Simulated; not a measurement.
# FeAgSe2 (NaFeO2 type): one cell, many starting occupations, part 2 of 4

Task: map the metastable states of FeAgSe2 (NaFeO2 type) by varying the start. Cell and atoms stay fixed. The cell was built by placing the elements on the sites of a structure type; the runs don't test whether it is the stable form.

DFT PBE without U, plane waves, PAW. Earlier steps stand in the parts before.

## Step 3: Natural orbitals of the symmetric run, filled by rank

Input file input.yaml:

```yaml
crystal:
  lattice:
    - [1.94928469, 1.12542004, 7.07664725]
    - [-1.94928469, 1.12542004, 7.07664725]
    - [0.0, -2.25084008, 7.07664725]
  atoms:
    - { symbol: Ag, position: [0.5, 0.5, 0.5] }
    - { symbol: Fe, position: [0.0, 0.0, 0.0], spin: 5.0 }
    - { symbol: Se, position: [0.2667, 0.2667, 0.2667] }
    - { symbol: Se, position: [0.7333, 0.7333, 0.7333] }
basis:
  ecutwfc: 420
  ecutrho_ratio: 4
kpoints:
  mp_grid: { grid: [6, 6, 6] }
hamiltonian:
  xc: pbe
  hubbard:
    sites:
      - { site: 1, l: d, u_eff: 0.0, starting_ns: [{ spin: up, occupation_matrix: s1up }, { spin: down, occupation_matrix: s1down }] }
    occupation_matrices:
      s1up:
        matrix:
          - [0.97, 0.0, 0.0, 0.0, 0.0]
          - [0.0, 0.97, 0.0, 0.0, 0.0]
          - [0.0, 0.0, 0.97, 0.0, 0.0]
          - [0.0, 0.0, 0.0, 0.97, 0.0]
          - [0.0, 0.0, 0.0, 0.0, 0.97]
      s1down:
        matrix:
          - [0.02, 0.0, 0.0, 0.0, 0.0]
          - [0.0, 0.02, 0.0, 0.0, 0.0]
          - [0.0, 0.0, 0.02, 0.0, 0.0]
          - [0.0, 0.0, 0.0, 0.02, 0.0]
          - [0.0, 0.0, 0.0, 0.0, 0.02]
    ns_hold: { iters: 10 }
scf:
  occupations: { method: gaussian, width: 0.05 }
  lower_state_search: "off"
  max_iter: 150
output:
  forces: true
  stress: true
  eigenvalues: true
  populations: true
  hubbard: { sites: [{ site: 1, l: d }] }
  write_density: true
  write_potential: true
  elf: true
  volumetric_format: npy
magnetization:
  spin_polarized: true
```

At this filling each channel is wholly full or empty, so no choice of orbitals remains. The typed matrices put 0.97 on the chosen orbitals and 0.02 on the others, and are held for 10 cycles.

The run is started by

```sh
$ dft run input.yaml --threads 2 --pin off --max-ram 3072MiB --backend cpu --events-out ev --progress --plain --runs-dir out
```

Log:

```text
Warning: RAYON_NUM_THREADS=2 ignored (pool sized by the plan → 2); use --threads N
basis.fft_grid_basis auto: the FFT boxes are laid along the combinations [[1, -1, 0], [0, 1, 0], [0, -1, 1]] of the cell's own vectors, 3.899, 7.426 and 3.899 Å long. The dense box has 27×50×27 points. Along the cell's own vectors, as sized, it would have 50×50×50, 3.43 times as many. Of the 12 symmetry operations that the crystal satisfies within crystal.symmetry.tolerance (time reversal apart; of a slab, those that keep its plane) the dense box along the cell's own vectors carries 12, and the one as laid loses 8 of those. basis.fft_grid_basis: typed keeps the cell's own vectors: state it where this run's energies or levels are differenced outside the engine with another run's, or held beside a run that keeps those vectors. Those combinations have planes normal to reciprocal vector 3, as the cell's own vectors have. Each planar average written beside output.write_density, output.write_potential has a row for each plane of the box: 27. The volumetric files lie along those combinations, not along the cell's own vectors: a cube or XSF file states them, and fields.json those of NumPy files.
Ag: projections on atomic orbitals take those of the free atom [Ar 3d10] 4s2 4p6 4d10 5s1, of charge +0.00 (hamiltonian.pseudopotentials.projection_atoms); the dataset's partial waves leave at most 1.2e-5 of an orbital's norm unspanned inside its sphere
Fe: projections on atomic orbitals take those of the free atom [Ne] 3s2 3p6 3d6 4s2, of charge +0.00 (hamiltonian.pseudopotentials.projection_atoms); the dataset's partial waves leave at most 1.1e-6 of an orbital's norm unspanned inside its sphere
Se: projections on atomic orbitals take those of the free atom [Ar] 3d10 4s2 4p4, of charge +0.00 (hamiltonian.pseudopotentials.projection_atoms); the dataset's partial waves leave at most 2.3e-6 of an orbital's norm unspanned inside its sphere
Engine: dft, aarch64-unknown-linux-gnu
Pseudopotentials: kind: paw
Pseudopotential: Ag, paw, valence charge 19, recommended cutoff 420 eV (normal), Ag.paw
Pseudopotential: Fe, paw, valence charge 16, recommended cutoff 420 eV (normal), Fe.paw
Pseudopotential: Se, paw, valence charge 16, recommended cutoff 420 eV (normal), Se.paw
Functional definition: PBE
  parameter kappa = 0.804
  parameter beta = 0.06672455060314922
  exchange = pbe_x(kappa = kappa, mu = beta*pi^2/3)
  correlation = pbe_c(beta = beta)
Crystal: 4 atoms, lattice volume = 93.147 Å³
Basis set: ecut = 420 eV, 1841 PW (Γ), FFT grids on a1−a2, a2, −a2+a3, exchange–correlation on 54×100×54 points (8 copies of the dense FFT grid, shifted against one another)
Bands: 44, of which v1, the nominal top of the filled ones, is band 34 counted from 1 (33 counted from 0)
Symmetry: 12 space group operations
Space group: R-3m (ITA 166), of the structure as read, at distance tolerance 4.5e-5 Å
Magnetic group: BNS 166.97 (UNI 1327), of the structure as read, at distance tolerance 4.5e-5 Å
k-points: 32 of 216
Non-local potential: Ag, projectors of the file, l = 0: 3, l = 1: 2, l = 2: 2, l = 3: 1
Non-local potential: Fe, projectors of the file, l = 0: 3, l = 1: 2, l = 2: 3, l = 3: 1
Non-local potential: Se, projectors of the file, l = 0: 2, l = 1: 2, l = 2: 3, l = 3: 1
PAW form: soft (Blöchl's): semilocal exchange-correlation on the pseudo side does not see the compensation charge
PAW one-centre angular grid: Ag, 590 points (default); XC on 64 Gauss nodes
PAW one-centre angular grid: Fe, 590 points (default); XC on 64 Gauss nodes
PAW one-centre angular grid: Se, 590 points (default); XC on 64 Gauss nodes
Initial density: superposition of atomic densities (chi_scale 0.1, normalization cell, long waves kept (reshape's long-wave potential 0.20 eV rms))
Starting moments: Σ|m| = 5 μB on 1 of 4 sites
Initial wavefunctions: pseudopotential atomic-orbital guess
Functional: x = pbe(κ = 0.804, μ = 0.2195149727645171), c = pbe(β = 0.06672455060314922)
SCF iter   1: F=—  HF=-23004.586843 eV  |F-HF|=—  |Δ(HF+E_count)|=         —  Δρ=4.14e-2 (↑3.02e-2 ↓4.14e-2)  dr2=6.59e0  dr2_m=8.00e-2  M=5.000 μB ∫|m|=5.087 μB  β_m=1.00  ethr=3.10e-3  ⟨swp⟩=6.8  Hψ=10649  notcnv=0  defer=8
preconditioner: auto → Resta (q_TF=auto, 2.583 Å⁻¹)  ε∞=4.5  [insulator: Δε(μ)=0.371 eV  Ē_g=11.420 eV  σ=0.050 eV  W_gap=1.00  n_scr=28 (ndim 8)  ℏωp=21.4 eV  f_vac=0.027  D(μ)=0.00/eV (n_scr^D=0)  ε∞_Penn≈4.5]
spin=Collinear: Resta preconditioning applied to the charge; magnetization (m = ρ↑ − ρ↓) channel mixes plain (no charge-response kernel on spin).
SCF iter   2: F=—  HF=-23003.539924 eV  |F-HF|=—  |Δ(HF+E_count)|=    1.05e0  Δρ=2.15e-2 (↑1.83e-2 ↓2.15e-2)  dr2=2.41e0  dr2_m=5.25e-3  M=5.000 μB ∫|m|=5.075 μB  β_m=1.00  ethr=3.10e-3  ⟨swp⟩=3.0  Hψ=5644  notcnv=0  defer=214
SCF iter   3: F=—  HF=-23002.917202 eV  |F-HF|=—  |Δ(HF+E_count)|=   6.23e-1  Δρ=9.58e-3 (↑9.58e-3 ↓7.72e-3)  dr2=1.78e-1  dr2_m=3.83e-3  M=5.000 μB ∫|m|=5.018 μB  β_m=0.30  ethr=3.10e-3  ⟨swp⟩=3.3  Hψ=4718  notcnv=0  defer=220
SCF iter   4: F=—  HF=-23002.903212 eV  |F-HF|=—  |Δ(HF+E_count)|=   1.40e-2  Δρ=3.79e-3 (↑3.78e-3 ↓3.79e-3)  dr2=3.53e-2  dr2_m=1.01e-3  M=5.000 μB ∫|m|=5.018 μB  β_m=0.30  ethr=2.66e-4  ⟨swp⟩=2.5  Hψ=5847  notcnv=0  defer=237
SCF iter   5: F=—  HF=-23002.930379 eV  |F-HF|=—  |Δ(HF+E_count)|=   2.72e-2  Δρ=2.10e-3 (↑1.29e-3 ↓2.10e-3)  dr2=5.91e-3  dr2_m=7.87e-4  M=5.000 μB ∫|m|=5.014 μB  β_m=0.30  ethr=5.27e-5  ⟨swp⟩=2.5  Hψ=5171  notcnv=0  defer=237
Mixer restart at iter 5: flushing history
spin-set hold released at iteration 5 (site moments contracting): the magnetisation degrees of freedom join the quasi-Newton model from the next iteration; the mixer history was flushed
SCF iter   6: F=—  HF=-23002.945791 eV  |F-HF|=—  |Δ(HF+E_count)|=   1.54e-2  Δρ=1.63e-3 (↑9.97e-4 ↓1.63e-3)  dr2=3.64e-3  dr2_m=4.55e-4  M=5.000 μB ∫|m|=5.013 μB  β_m=0.65  ethr=8.83e-6  ⟨swp⟩=2.0  Hψ=2677  notcnv=0  defer=237
SCF iter   7: F=—  HF=-23002.961753 eV  |F-HF|=—  |Δ(HF+E_count)|=   1.60e-2  Δρ=3.59e-4 (↑3.59e-4 ↓2.87e-4)  dr2=3.17e-4  dr2_m=1.17e-5  M=5.000 μB ∫|m|=5.014 μB  β_m=0.58  ethr=5.43e-6  ⟨swp⟩=2.0  Hψ=5144  notcnv=0  defer=237
SCF iter   8: F=—  HF=-23002.961664 eV  |F-HF|=—  |Δ(HF+E_count)|=   8.90e-5  Δρ=1.44e-4 (↑1.44e-4 ↓1.11e-4)  dr2=3.82e-5  dr2_m=4.67e-6  M=5.000 μB ∫|m|=5.013 μB  β_m=0.79  ethr=4.74e-7  ⟨swp⟩=2.0  Hψ=4839  notcnv=0  defer=237
SCF iter   9: F=—  HF=-23002.961694 eV  |F-HF|=—  |Δ(HF+E_count)|=   2.93e-5  Δρ=4.22e-5 (↑4.22e-5 ↓4.07e-5)  dr2=5.68e-6  dr2_m=1.05e-7  M=5.000 μB ∫|m|=5.013 μB  β_m=0.82  ethr=5.70e-8  ⟨swp⟩=2.0  Hψ=4191  notcnv=0  defer=237
[... 28 lines left out ...]
SCF iter  37: F=—  HF=-23008.923511 eV  |F-HF|=—  |Δ(HF+E_count)|=   1.59e-6  Δρ=2.76e-5 (↑1.43e-5 ↓2.76e-5)  dr2=1.19e-6  dr2_m=1.41e-7  M=3.448 μB ∫|m|=3.540 μB  β_m=0.74  ethr=1.09e-10  ⟨swp⟩=3.0  Hψ=6611  notcnv=0  defer=277
SCF iter  38: F=—  HF=-23008.923511 eV  |F-HF|=—  |Δ(HF+E_count)|=   5.96e-8  Δρ=2.03e-5 (↑9.48e-6 ↓2.03e-5)  dr2=3.86e-7  dr2_m=1.44e-7  M=3.447 μB ∫|m|=3.539 μB  β_m=0.87  ethr=1.09e-10  ⟨swp⟩=2.3  Hψ=4671  notcnv=0  defer=277
SCF iter  39: F=—  HF=-23008.923512 eV  |F-HF|=—  |Δ(HF+E_count)|=   8.71e-8  Δρ=2.15e-5 (↑6.40e-6 ↓2.15e-5)  dr2=6.45e-7  dr2_m=6.49e-8  M=3.447 μB ∫|m|=3.539 μB  β_m=0.66  ethr=1.09e-10  ⟨swp⟩=2.5  Hψ=4698  notcnv=0  defer=277
iter 40 met the thresholds in force, and the SCF goes on: an eigenvalue changes by 1.52 meV, over its tolerance of 0.50 meV (output.eigenvalues, Limitations)
SCF iter  40: F=-23008.923511 eV  HF=-23008.923512 eV  |F-HF|=4.37e-8  |Δ(HF+E_count)|=   2.43e-8  Δρ=7.03e-6 (↑1.50e-6 ↓7.03e-6)  dr2=5.64e-8  dr2_m=8.61e-9  M=3.447 μB ∫|m|=3.539 μB  β_m=0.77  ethr=1.09e-10  ⟨swp⟩=13.3  Hψ=20438  notcnv=0
iter 41 met the thresholds in force, and the SCF goes on: an eigenvalue changes by 1.33 meV, over its tolerance of 0.50 meV (output.eigenvalues, Limitations)
SCF iter  41: F=-23008.923511 eV  HF=-23008.923512 eV  |F-HF|=3.76e-8  |Δ(HF+E_count)|=   4.57e-9  Δρ=5.39e-6 (↑1.33e-6 ↓5.39e-6)  dr2=4.12e-8  dr2_m=4.81e-9  M=3.447 μB ∫|m|=3.539 μB  β_m=1.00  ethr=8.41e-11  ⟨swp⟩=5.4  Hψ=13992  notcnv=0
Mixer restart at iter 41: flushing history
SCF iter  42: F=-23008.923503 eV  HF=-23008.923512 eV  |F-HF|=8.97e-6  |Δ(HF+E_count)|=   5.47e-7  Δρ=7.66e-5 (↑1.60e-5 ↓7.66e-5)  dr2=9.52e-6  dr2_m=1.01e-6  M=3.445 μB ∫|m|=3.538 μB  β_m=1.00  ethr=6.16e-11  ⟨swp⟩=3.0  Hψ=5223  notcnv=0  κ⁻¹=1.0e0(r=1)
SCF iter  43: F=-23008.923512 eV  HF=-23008.923512 eV  |F-HF|=1.72e-9  |Δ(HF+E_count)|=   5.48e-7  Δρ=7.99e-7 (↑6.77e-7 ↓7.99e-7)  dr2=2.50e-9  dr2_m=1.62e-10  M=3.447 μB ∫|m|=3.539 μB  ethr=6.16e-11  ⟨swp⟩=6.0  Hψ=17012  notcnv=0
SCF 1 converged in 43 iterations: F = -23008.923512 eV  dr2 = 2.50e-9
SCF converged after 43 iterations
an eigenvalue changed by more than its tolerance at an iteration that met the thresholds in force, so the SCF went on 2 times, its first undamped step at iteration 41: the last check found none over its tolerance
Magnetization: 3.4467 μB (35.2233 up, 31.7767 down)
Absolute magnetization: 3.5380 μB (∫|ρ↑−ρ↓|, with the PAW one-centre terms)
Spin contamination: 0.1565 ħ² per cell (⟨S²⟩ above its minimum at these occupations)
Per-site moments (μB) at R_I (Å): [(0.027838421994198684, 1.276511930328941), (3.1804681671399053, 1.0966167897783825), (0.01951814164810763, 1.0966167897783827), (0.019518141648107848, 1.0966167897783825)]
Free energy (F): -23008.923512 eV
Harris-Foulkes:  -23008.923512 eV  (|F-HF|=1.72e-9)
Internal energy: -23008.916950 eV  (E = F + TS)
E sigma→0 (E₀):  -23008.920231 eV
Entropy (-TS):   -0.006562 eV (-1.640 meV/atom)
Fermi energy:    9.070181 eV
--- Per-component energies (eV) ---
  E_band       = -1479.181972
  E_kinetic    = 1099.381722
  E_local      = -10469.741360  (includes V_loc(G=0)·N_el)
  E_nonlocal   = -880.106419
  E_hartree    = 4813.612749
  E_xc         = -503.023143
  E_vxc        = -572.011916  (∫ρ·V_xc dr)
  E_paw        = -9098.193205  (= ΣΔE_a)
  E_vpaw       = -283.931957  (= ΣTr[D̂ρ^β])
  E_aug_tail   = -0.000023  (compensation charges beyond the density's cutoff)
  E_ewald      = -7970.847271
  E_smearing   = -0.006562  (= −TS)
  E_closure    = -0.000000  (closes the sum)
  Σ components = -23008.923512   (vs F -23008.923512, Δ=0.00e0)
--- Specified on-site occupations, and those of the state reported ---
  electrons in the specified blocks: 4.9500 specified, 6.4506 found
  site 1 (l=d) ↓: largest change of an orbital's occupation 0.4606; electrons 0.1000 specified, 1.6213 found; spectral distance 0.7504
  site 1 (l=d) ↑: largest change of an orbital's occupation 0.0468; electrons 4.8500 specified, 4.8294 found; spectral distance 0.0784
--- Forces (eV/Å), atoms counted from 1 ---
  atom   1  Ag     0.00000000     0.00000000     0.00000000
  atom   2  Fe     0.00000000     0.00000000    -0.00000000
  atom   3  Se    -0.00000000     0.00000000    -0.07144381
  atom   4  Se     0.00000000    -0.00000000     0.07144381
  max |Σ_I F_I| component: 9.47e-30 eV/Å
--- Stress (GPa, compression-positive) ---
       -8.424882      -0.000000       0.000000
       -0.000000      -8.424882       0.000000
        0.000000       0.000000      -7.156411
  P = ⅓ Tr σ = -8.0021 GPa (-80.021 kbar)
--- Band table (eV; the first three rows and the last of 64) ---
  k-point 0 ↑: bands = ["-81.8651", "-80.3682", "-46.4097", "-46.4097", "-46.3886", "-45.3826", "-45.3762", "-45.3762", "-38.4632", "-38.4632", "-38.4627", "-38.4627", "-38.4624", "-38.4623", "-38.4578", "-38.4578", "-38.4575", "-38.4575", "-4.3986", "-3.3847", "3.6915", "4.9434", "4.9434", "5.4925", "5.6314", "5.6314", "5.7505", "5.7505", "6.1213", "6.1213", "6.2033", "7.9339", "8.4717", "8.4717", "9.6173", "9.6173", "9.7815", "13.0054", "15.1691", "15.4468", "15.4468", "18.1464", "18.4555", "18.4555"]
  k-point 1 ↑: bands = ["-81.8650", "-80.3682", "-46.4101", "-46.4098", "-46.3886", "-45.3826", "-45.3767", "-45.3763", "-38.4632", "-38.4632", "-38.4628", "-38.4627", "-38.4623", "-38.4622", "-38.4577", "-38.4577", "-38.4575", "-38.4574", "-4.2079", "-3.3264", "3.9897", "4.8793", "5.0175", "5.3910", "5.5513", "5.6035", "5.6772", "5.7142", "6.0396", "6.0727", "6.1958", "7.2127", "8.1566", "8.2782", "8.4869", "9.4137", "11.1223", "13.6618", "14.6315", "16.2066", "16.4302", "16.5540", "17.2727", "18.0566"]
  k-point 2 ↑: bands = ["-81.8650", "-80.3682", "-46.4107", "-46.4100", "-46.3885", "-45.3825", "-45.3777", "-45.3766", "-38.4632", "-38.4632", "-38.4629", "-38.4627", "-38.4622", "-38.4621", "-38.4577", "-38.4576", "-38.4575", "-38.4573", "-3.7517", "-3.2273", "4.3027", "4.5688", "4.9607", "5.1751", "5.3862", "5.5055", "5.6172", "5.8798", "5.9597", "6.0683", "6.3273", "6.5547", "7.0256", "7.7708", "8.5669", "9.1864", "11.8196", "12.8827", "14.2018", "15.2197", "16.6147", "17.2815", "17.4389", "17.7367"]
  k-point 31 ↓: bands = ["-81.8817", "-76.7876", "-45.4000", "-45.3907", "-45.3907", "-42.9071", "-42.9071", "-42.8791", "-38.4570", "-38.4570", "-38.4569", "-38.4569", "-38.4564", "-38.4564", "-38.4512", "-38.4512", "-38.4509", "-38.4509", "-4.2595", "-3.4765", "5.0576", "5.2628", "5.4979", "5.4979", "5.7557", "5.7557", "6.2041", "6.7188", "6.7188", "8.7629", "8.7629", "8.7747", "8.7747", "9.5565", "10.8344", "10.8344", "12.2883", "13.1020", "14.0624", "16.4893", "16.4893", "17.8858", "17.8858", "18.3258"]
Occupation matrices written to <dir>
--- Löwdin populations: 4 sites ---
  site symbol       q [e]    m [muB]
     0     Ag     18.4990     0.0537
     1     Fe     15.1126     3.2186
     2     Se     16.5763     0.0742
     3     Se     16.5763     0.0742
  spilling = 0.003518 (of n_electrons = 67.000000)
--- Occupation matrices: 1 shell (run DFT+U table (all-electron-ortho-atomic); ε = 2.00e-2, provisional) ---
  Fe1 d_3D: site group D3d (-3m)
  Fe1 d_3D up     Tr n = 4.8294  λ = 0.923 0.923 0.994 0.994 0.995  [2× xz 0.33 (Eg 1.00) Eg(1.00) | 3× z2 0.33 (T2g 1.00) Eg(0.67)]
  Fe1 d_3D dn     Tr n = 1.6213  λ = 0.108 0.276 0.276 0.481 0.481  [z2 1.00 (T2g 1.00) A1g(1.00) | 2× x2-y2 0.47 (Eg 0.58) Eg(1.00) | 2× xz 0.47 (T2g 0.58) Eg(1.00)]
  specified occupation → Fe1 d_3D up: matrix, ‖Δ‖_F = 0.0784, Tr Δ = +0.0206, displaced = 0.0832, d_λ = 0.0784; orbital distance = 0.0000
  specified occupation → Fe1 d_3D dn: matrix, ‖Δ‖_F = 0.7504, Tr Δ = -1.5213, displaced = 0.7606, d_λ = 0.7504; orbital distance = 0.0000
  Tr n, λ and their labels are of the run-group-symmetrised matrices; stabiliser: 12 of 24 elements of G0×{1,Θ} (closed), max defect 2.0e-15 at τ = 4.2e-3
```

It took 1.7 min on 2 threads of Arm Neoverse N1, shared host; peak memory 0.6 GiB.

It ends with no gap, pressure -8.0 GPa, moments in spheres Fe 3.18 μB, largest force component 0.07 eV/Å, 12 symmetry operations imposed.

How the shells are filled (orbitals counted by the eigenvalues of the occupation matrices):

| shell | channel | electrons | over 0.8 | 0.2 to 0.8 | under 0.2 |
| --- | --- | --- | --- | --- | --- |
| Fe 3d (atom 2) | up | 4.83 | 5 | 0 | 0 |
| Fe 3d (atom 2) | down | 1.62 | 0 | 4 | 1 |

The maps below are laid out on this run's own conventional cell (a, b, c = 3.899, 3.899, 21.230 Å).

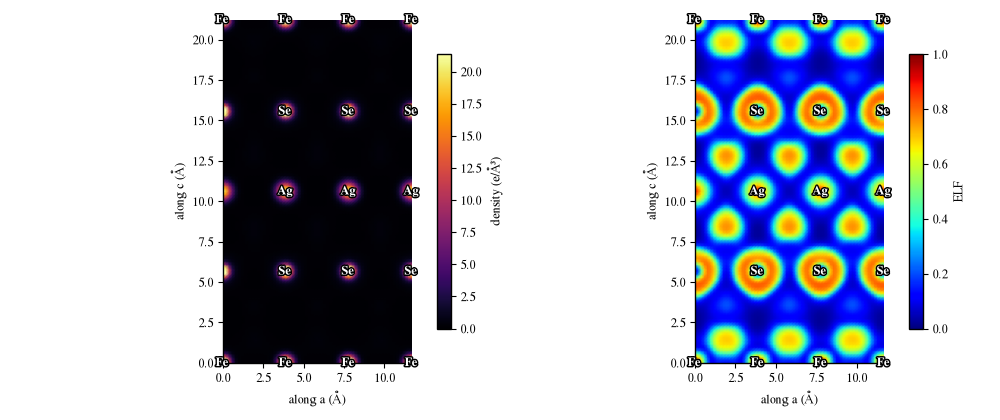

Density (left) and ELF (right) in a lattice plane of the grid's cell (edges 3.90 and 21.23 Å, at 0.000 of the third edge), which holds Ag and Fe and Se. Only atoms in the plane are labelled; the density scale stops at 21.36 e/Å³. Both are smooth fields of the valence electrons: close to the nuclei they are not physical.

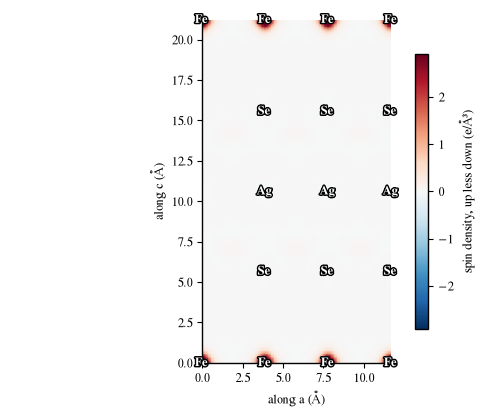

Spin density in a lattice plane of the grid's cell (edges 3.90 and 21.23 Å, at 0.000 of the third edge), which holds Ag and Fe and Se.

Outside the cores ELF peaks at 0.81 on the Se–Fe line, 0.9 Å from Se; 0.81 in the shell around Se, 0.8 Å from Se.

(Continued in part 3 of 4.)
